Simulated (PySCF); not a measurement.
**C₃H₁₁O₃PSi₂: density, localisation and related maps**

```xyz
20

C    -3.0694   -0.0102   -0.0061
C    -1.6371    0.5364    0.0295
C    -1.2171    0.7565    1.4568
O    -0.2751    0.2332    1.9746
O    -0.7874   -0.3154   -0.6577
Si    0.7166   -0.8217   -0.3230
P     1.1902   -1.6328   -2.3488
O     1.7024    0.4369   -0.0728
Si    3.0950    1.1316    0.3758
H    -3.7572    0.6876    0.4631
H    -3.1099   -0.9650    0.5124
H    -3.3630   -0.1651   -1.0402
H    -1.6147    1.5239   -0.4616
H    -1.8748    1.4542    2.0074
H     0.8489   -1.7634    0.7814
H     2.3579   -2.2533   -1.9459
H     0.4507   -2.7908   -2.2024
H     3.0023    2.4759   -0.1908
H     4.1981    0.3554   -0.1906
H     3.1385    1.1370    1.8359
```

Geometry: GFN2-xTB.

Level of theory: PBE0/pcSseg-1, SCF density, gas phase, non-relativistic in PySCF.

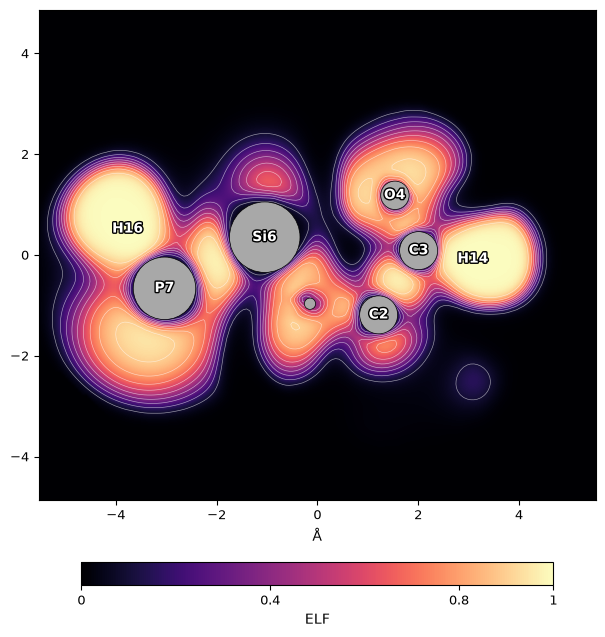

Figure 1. Electron localisation function on the plane of atoms Si6, P7 and H16. Grey discs cover the atomic cores.

> What does the map show?

- The section cuts through C, O, Si, P and H sites.
- C–O (1.20 Å): the ELF peaks at about 0.85 between the atoms (a multiple bond).
- C–C (1.50 Å): the ELF peaks at about 0.95 between the atoms: localised, covalent bonding.
- Si–P (2.23 Å): the ELF peaks at about 1 between the atoms, as expected for a shared electron pair.
- C–H (1.11 Å): the ELF climbs to about 1 towards the hydrogen, as it does in any bond to H (a covalent bond by its length).
- P–H (1.38 Å): the ELF climbs to about 1 towards the hydrogen.
- The ELF also peaks beside P7, O5 and O4, away from the bonds: lone-pair regions.

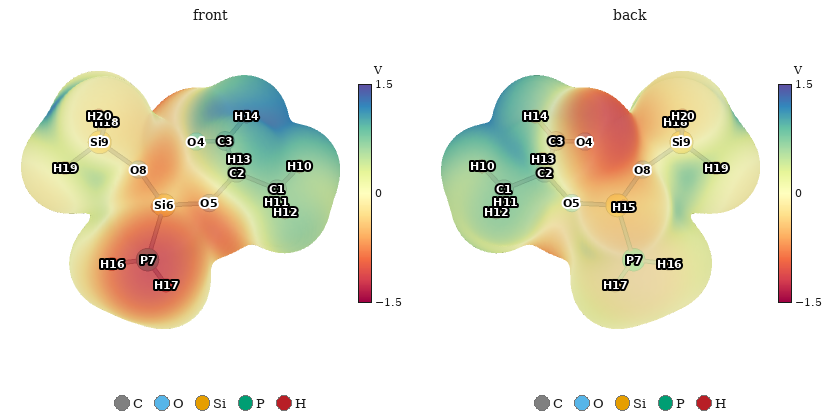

Figure 2. The electrostatic potential painted on the density surface at 0.001 e/bohr³, seen from the front and from behind; red is negative and blue positive.

> Describe the electrostatic potential map.

The most negative region (about −1.2 V) lies over O4 and P7, the most positive (about +1.2 V) over the C, H and Si atoms.

> How polar is the molecule by this calculation?

Its dipole moment is 3.09 D.

The PBE0/pcSseg-1 NMR shielding run behind this (20 atoms in its input) took 3.1 min of wall time on one thread of Intel Xeon at 2.5 GHz, with a peak memory of 1.1 GiB. The host was shared, so the time is rough.
